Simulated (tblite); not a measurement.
# B2H4: geometry relaxation (part 1 of 2)

B2H4, SMILES BB, computed with GFN2-xTB geometry optimisation, gas phase (tblite 0.8.0).

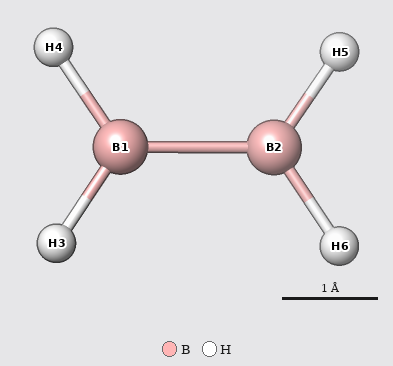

**Figure 1.** The starting structure (ball-and-stick view, seen on its broad side; atoms are numbered from 1 in the order of the input).

## Input
```
{"job": {"kind": "relax", "xc": "GFN2-xTB", "basis": "xTB"}, "charge": 0, "multiplicity": 1}
B     -0.810600     0.026200    -0.024600
B      0.818200    -0.022400    -0.018100
H     -1.533500    -0.978600    -0.013000
H     -1.474000     1.102800    -0.063300
H      1.549600     0.968600     0.012700
H      1.462800    -1.088500     0.019900
```

The first line tells a small driver script what to run in tblite; the rest is the geometry in Å.

Launched with:
```bash
OMP_NUM_THREADS=1 python <driver script> task.json out
```

## What the program printed
```
step      E/eV     max force
  0    -120.64192    2.555
  1    -120.83124    0.955
  2    -120.87384    0.360
  3    -120.87943    0.331
  4    -120.88754    0.055
  5    -120.88764    0.027
  6    -120.88771    0.025
  7    -120.88776    0.029
  8    -120.88787    0.039
  9    -120.88799    0.036
 10    -120.88809    0.032
 11    -120.88820    0.040
 12    -120.88840    0.058
 13    -120.88892    0.091
 14    -120.89064    0.243
 15    -120.88788    0.638
 16    -120.89543    0.326
 17    -120.90162    0.356
 18    -120.87839    0.449
 19    -120.89044    0.528
 20    -120.88486    0.246
 21    -120.88669    0.082
 22    -120.88717    0.064
 23    -120.88577    0.182
 24    -120.87253    0.856
 25    -120.88772    0.124
 26    -120.88843    0.150
 27    -120.88795    0.207
 28    -120.88898    0.170
 29    -120.89046    0.218
 30    -120.86415    0.840
 31    -120.89161    0.216
 32    -120.88954    0.259
 33    -120.89704    0.218
 34    -120.92067    0.546
 35    -120.88601    0.223
 36    -120.88715    0.162
 37    -120.88239    0.416
 38    -120.88140    0.361
 39    -120.89239    0.620
 40    -120.87313    0.485
 41    -120.88737    0.085
 42    -120.88756    0.120
 43    -120.88743    0.054
 44    -120.88748    0.055
 45    -120.89981    1.053
 46    -120.88685    0.121
 47    -120.88522    0.276
 48    -120.88725    0.392
 49    -120.88063    0.387
 50    -120.81818    1.754
 51    -120.89765    0.283
 52    -120.88743    0.447
 53    -120.90459    0.526
 54    -120.92677    0.856
 55    -120.88268    0.327
 56    -120.85942    1.133
 57    -120.88699    0.147
 58    -120.88745    0.074
 59    -120.88761    0.035
 60    -120.88758    0.010
 61    -120.89413    1.184
 62    -120.88789    0.397
 63    -120.87734    1.812
 64    -120.88747    0.413
 65    -120.88698    0.382
 66    -120.92221    1.284
 67    -120.87162    0.698
 68    -120.68353    1.666
 69    -120.87077    0.665
 70    -120.88294    0.668
 71    -120.89386    0.874
 72    -120.96354    1.494
 73    -120.89267    0.882
 74    -120.88318    0.740
 75    -120.79520    1.227
 76    -120.88189    0.766
 77    -120.88457    0.864
 78    -120.92963    1.426
 79    -120.88361    0.876
 80    -120.88032    0.787
 81    -120.92432    1.330
 82    -120.87858    0.802
 83    -120.86612    0.760
 84    -120.89101    1.052
 85    -120.98026    1.419
 86    -120.88888    1.056
 87    -120.87154    0.854
 88    -120.77340    1.234
 89    -120.86819    0.880
 90    -120.87330    0.994
 91    -120.83028    0.917
 92    -120.87122    1.015
 93    -120.87686    1.176
 94    -120.86770    0.929
 95    -120.86200    0.870
 96    -120.87771    1.179
 97    -120.85351    0.876
 98    -120.87698    1.181
 99    -120.95346    1.481
100    -120.87552    1.166
101    -120.86219    0.919
102    -120.84834    0.908
103    -120.87355    1.153
104    -120.95672    1.400
105    -120.65097    2.588
106    -120.55781    2.147
107    -120.69997    2.232
108    -120.86543    1.611
109    -120.94208    1.394
110    -121.06095    0.678
111    -121.09957    0.615
112    -121.15865    0.864
113    -121.20232    1.154
114    -121.21987    0.941
115    -121.23212    0.961
116    -121.25453    0.865
117    -121.27603    0.824
118    -121.28733    0.584
119    -121.29369    0.546
120    -121.29994    0.505
121    -121.30518    0.488
122    -121.31325    0.560
123    -121.31685    0.565
124    -121.32343    0.506
125    -121.32429    0.451
126    -121.32478    0.382
127    -121.32539    0.294
128    -121.32596    0.246
129    -121.32690    0.267
130    -121.32829    0.263
131    -121.33009    0.220
132    -121.33185    0.209
133    -121.33325    0.229
134    -121.33427    0.234
135    -121.33507    0.226
136    -121.33555    0.210
137    -121.33574    0.202
138    -121.33588    0.196
139    -121.33613    0.186
140    -121.33649    0.191
141    -121.33690    0.180
142    -121.33726    0.153
143    -121.33764    0.148
144    -121.33824    0.162
145    -121.33933    0.180
146    -121.34090    0.159
147    -121.34190    0.086
148    -121.34209    0.045
149    -121.34212    0.045
150    -121.34216    0.031
151    -121.34219    0.025
152    -121.34223    0.023
153    -121.34225    0.022
154    -121.34226    0.020
155    -121.34226    0.018
156    -121.34226    0.017
157    -121.34226    0.015
158    -121.34226    0.016
159    -121.34226    0.016
160    -121.34226    0.016
161    -121.34226    0.016
162    -121.34226    0.016
163    -121.34226    0.016
164    -121.34227    0.017
165    -121.34227    0.018
166    -121.34227    0.018
167    -121.34228    0.016
168    -121.34229    0.010
```

## Trajectory as extended XYZ (Å, eV, eV/Å), 34 of the 169 frames kept, from step=0 to step=168
```
6
Properties=species:S:1:pos:R:3:forces:R:3 step=0 energy=-120.64192
B    -0.8106    0.0262   -0.0246   -2.5180   0.4140  -0.1310
B     0.8182   -0.0224   -0.0181    2.3610  -0.3060   0.1970
H    -1.5335   -0.9786   -0.0130    0.7270   1.0080   0.0210
H    -1.4740    1.1028   -0.0633    0.8240  -1.3540   0.0570
H     1.5496    0.9686    0.0127   -0.7110  -0.8960  -0.0540
H     1.4628   -1.0885    0.0199   -0.6820   1.1330  -0.0900
6
Properties=species:S:1:pos:R:3:forces:R:3 step=5 energy=-120.88764
B    -0.8471    0.0361   -0.0316    0.0200  -0.0040   0.0040
B     0.8496   -0.0291   -0.0057    0.0180  -0.0050   0.0200
H    -1.5097   -0.9312   -0.0112   -0.0140  -0.0090   0.0080
H    -1.4453    1.0447   -0.0615    0.0100   0.0070  -0.0150
H     1.5246    0.9306    0.0097   -0.0200   0.0100   0.0030
H     1.4404   -1.0431    0.0139   -0.0140   0.0010  -0.0200
6
Properties=species:S:1:pos:R:3:forces:R:3 step=10 energy=-120.88809
B    -0.8443    0.0335   -0.0284   -0.0170   0.0050   0.0150
B     0.8513   -0.0296    0.0021   -0.0220  -0.0060  -0.0220
H    -1.5123   -0.9308   -0.0069    0.0040  -0.0010   0.0140
H    -1.4381    1.0444   -0.0697    0.0010   0.0040  -0.0210
H     1.5177    0.9358    0.0124    0.0100  -0.0130   0.0250
H     1.4381   -1.0453    0.0041    0.0240   0.0110  -0.0100
6
Properties=species:S:1:pos:R:3:forces:R:3 step=15 energy=-120.88788
B    -0.8530    0.0113    0.0520    0.2810   0.3600  -0.4290
B     0.8263   -0.0507    0.0485    0.4710  -0.1120  -0.0660
H    -1.5405   -0.9218    0.1089   -0.2810  -0.0880   0.2660
H    -1.3378    1.0493   -0.2562   -0.1190  -0.3530   0.0480
H     1.4439    0.9577    0.1344    0.0110  -0.3330   0.1720
H     1.4735   -1.0377   -0.1740   -0.3630   0.5250   0.0100
6
Properties=species:S:1:pos:R:3:forces:R:3 step=20 energy=-120.88486
B    -0.8499    0.0375   -0.0173    0.1110   0.0350  -0.0500
B     0.8456   -0.0315    0.0026    0.2020  -0.0240   0.0170
H    -1.4989   -0.9343   -0.0449   -0.1150  -0.0440   0.0000
H    -1.4404    1.0510   -0.0374   -0.0190  -0.0300   0.0350
H     1.5161    0.9395   -0.0236   -0.0680  -0.1570  -0.0120
H     1.4401   -1.0543    0.0343   -0.1100   0.2200   0.0100
6
Properties=species:S:1:pos:R:3:forces:R:3 step=25 energy=-120.88772
B    -0.8461    0.0336   -0.0274   -0.0710   0.0010  -0.0050
B     0.8530   -0.0304   -0.0009   -0.0740   0.0010   0.0010
H    -1.5164   -0.9350   -0.0042    0.0660   0.1040   0.0180
H    -1.4408    1.0495   -0.0720    0.0550  -0.1030  -0.0140
H     1.5199    0.9337    0.0154    0.0090   0.0110   0.0190
H     1.4429   -1.0434    0.0028    0.0150  -0.0140  -0.0200
6
Properties=species:S:1:pos:R:3:forces:R:3 step=31 energy=-120.89161
B    -0.8459    0.0329   -0.0081   -0.0490  -0.1920  -0.0860
B     0.8467   -0.0385    0.0105    0.0160   0.1580   0.0090
H    -1.5213   -0.9349    0.0291    0.0640   0.1810   0.0860
H    -1.4164    1.0503   -0.1228   -0.0580  -0.0190  -0.0250
H     1.5003    0.9387    0.0489    0.0050  -0.0780   0.0680
H     1.4490   -1.0404   -0.0440    0.0220  -0.0490  -0.0530
6
Properties=species:S:1:pos:R:3:forces:R:3 step=36 energy=-120.88715
B    -0.8479    0.0364   -0.0261    0.0370   0.0490  -0.0050
B     0.8511   -0.0291   -0.0007    0.0480  -0.0460   0.0030
H    -1.5046   -0.9348   -0.0428   -0.0350   0.0100  -0.0180
H    -1.4451    1.0498   -0.0323    0.0340  -0.0750   0.0210
H     1.5214    0.9375   -0.0259   -0.0310  -0.0900  -0.0160
H     1.4375   -1.0518    0.0415   -0.0530   0.1520   0.0140
6
Properties=species:S:1:pos:R:3:forces:R:3 step=41 energy=-120.88737
B    -0.8452    0.0347   -0.0233   -0.0100  -0.0830  -0.0150
B     0.8487   -0.0320    0.0018    0.0000   0.0690  -0.0040
H    -1.5132   -0.9312   -0.0175    0.0080   0.0240   0.0140
H    -1.4353    1.0447   -0.0611   -0.0350   0.0540  -0.0020
H     1.5163    0.9326   -0.0001    0.0040   0.0070   0.0110
H     1.4411   -1.0408    0.0139    0.0340  -0.0710  -0.0030
6
Properties=species:S:1:pos:R:3:forces:R:3 step=46 energy=-120.88685
B    -0.8429    0.0319   -0.0254   -0.0590   0.0440  -0.0060
B     0.8470   -0.0299    0.0014    0.0150  -0.0360  -0.0080
H    -1.5139   -0.9273   -0.0133   -0.0210  -0.0640   0.0150
H    -1.4358    1.0423   -0.0640   -0.0110   0.0360  -0.0100
H     1.5164    0.9281    0.0044    0.0450   0.1110   0.0150
H     1.4416   -1.0372    0.0105    0.0310  -0.0910  -0.0070
6
Properties=species:S:1:pos:R:3:forces:R:3 step=51 energy=-120.89765
B    -0.8446    0.0285   -0.0286   -0.1470  -0.1150   0.0060
B     0.8498   -0.0347   -0.0024   -0.1010   0.1920   0.0320
H    -1.5349   -0.9303    0.0605    0.1820   0.2080   0.0610
H    -1.4266    1.0440   -0.1381    0.0110  -0.0610  -0.0760
H     1.5164    0.9283    0.0787   -0.0410   0.0180   0.0770
H     1.4525   -1.0277   -0.0565    0.0960  -0.2410  -0.1010
6
Properties=species:S:1:pos:R:3:forces:R:3 step=56 energy=-120.85942
B    -0.8234    0.0208   -0.0376   -0.7230  -0.0400   0.0580
B     0.8358   -0.0342   -0.0063   -0.0820   0.4020   0.0440
H    -1.5444   -0.9088    0.0747    0.2480   0.0200   0.0810
H    -1.4227    1.0216   -0.1449    0.0220   0.1320  -0.1450
H     1.5174    0.8962    0.0902    0.0980   0.5140   0.1470
H     1.4497   -0.9876   -0.0624    0.4380  -1.0280  -0.1850
6
Properties=species:S:1:pos:R:3:forces:R:3 step=61 energy=-120.89413
B    -0.8481    0.0479    0.0172    0.9220  -0.7270  -0.1500
B     0.8426   -0.0352    0.0292   -0.1780   0.3010  -0.0920
H    -1.4524   -0.9216   -0.1997   -0.3120  -0.0990  -0.1380
H    -1.4032    1.0326    0.0986   -0.6570   0.7990   0.2650
H     1.4755    0.9396   -0.2048    0.0280  -0.3900  -0.0410
H     1.3981   -1.0553    0.1732    0.1970   0.1150   0.1560
6
Properties=species:S:1:pos:R:3:forces:R:3 step=66 energy=-120.92221
B    -0.8380    0.0442    0.0068    1.0630   0.2220   0.0430
B     0.8301   -0.0308    0.0135   -0.4060  -0.1590   0.1080
H    -1.4227   -0.8862   -0.2530   -0.8080  -0.8990  -0.4320
H    -1.4181    1.0137    0.1658   -0.5160   0.6290   0.3440
H     1.4677    0.8913   -0.2468    0.4250   0.3470  -0.3030
H     1.3935   -1.0243    0.2274    0.2420  -0.1400   0.2410
6
Properties=species:S:1:pos:R:3:forces:R:3 step=71 energy=-120.89386
B    -0.8446    0.0411    0.0151    0.8590  -0.1540  -0.0560
B     0.8384   -0.0331    0.0280   -0.2390  -0.0180  -0.0170
H    -1.4530   -0.9085   -0.1871   -0.5170  -0.5110  -0.2110
H    -1.4088    1.0304    0.0863   -0.5190   0.6460   0.2440
H     1.4718    0.9218   -0.1809    0.2350   0.0640  -0.1360
H     1.4087   -1.0437    0.1523    0.1810  -0.0260   0.1760
6
Properties=species:S:1:pos:R:3:forces:R:3 step=76 energy=-120.88189
B    -0.8482    0.0409    0.0118    0.6430  -0.4070  -0.0860
B     0.8445   -0.0347    0.0294   -0.1160   0.1170  -0.0730
H    -1.4755   -0.9252   -0.1347   -0.2780  -0.1740  -0.0820
H    -1.4070    1.0398    0.0329   -0.4590   0.5600   0.1570
H     1.4819    0.9412   -0.1309    0.0880  -0.1710  -0.0390
H     1.4168   -1.0541    0.1051    0.1220   0.0740   0.1230
6
Properties=species:S:1:pos:R:3:forces:R:3 step=81 energy=-120.92432
B    -0.8396    0.0412    0.0440    1.3290   0.0400   0.0120
B     0.8232   -0.0350    0.0448   -0.3820  -0.1450   0.0620
H    -1.4006   -0.8711   -0.3128   -0.8320  -0.8560  -0.4990
H    -1.3967    1.0131    0.1947   -0.7660   0.8390   0.4340
H     1.4307    0.8879   -0.2979    0.3670   0.1880  -0.2750
H     1.3955   -1.0281    0.2409    0.2840  -0.0660   0.2660
6
Properties=species:S:1:pos:R:3:forces:R:3 step=87 energy=-120.87154
B    -0.8500    0.0401    0.0252    0.7150  -0.4530  -0.1120
B     0.8435   -0.0370    0.0399   -0.0930   0.1230  -0.0920
H    -1.4723   -0.9258   -0.1407   -0.3000  -0.1600  -0.0670
H    -1.3974    1.0433    0.0274   -0.5130   0.5920   0.1620
H     1.4704    0.9464   -0.1356    0.0830  -0.2410  -0.0180
H     1.4183   -1.0589    0.0975    0.1070   0.1390   0.1260
```

Time and hardware: the GFN2-xTB geometry optimisation behind this (6 atoms in its input) needed 0.26 s (wall time) on one thread of Arm Neoverse V2. The host was shared with other jobs, which can slow a run.
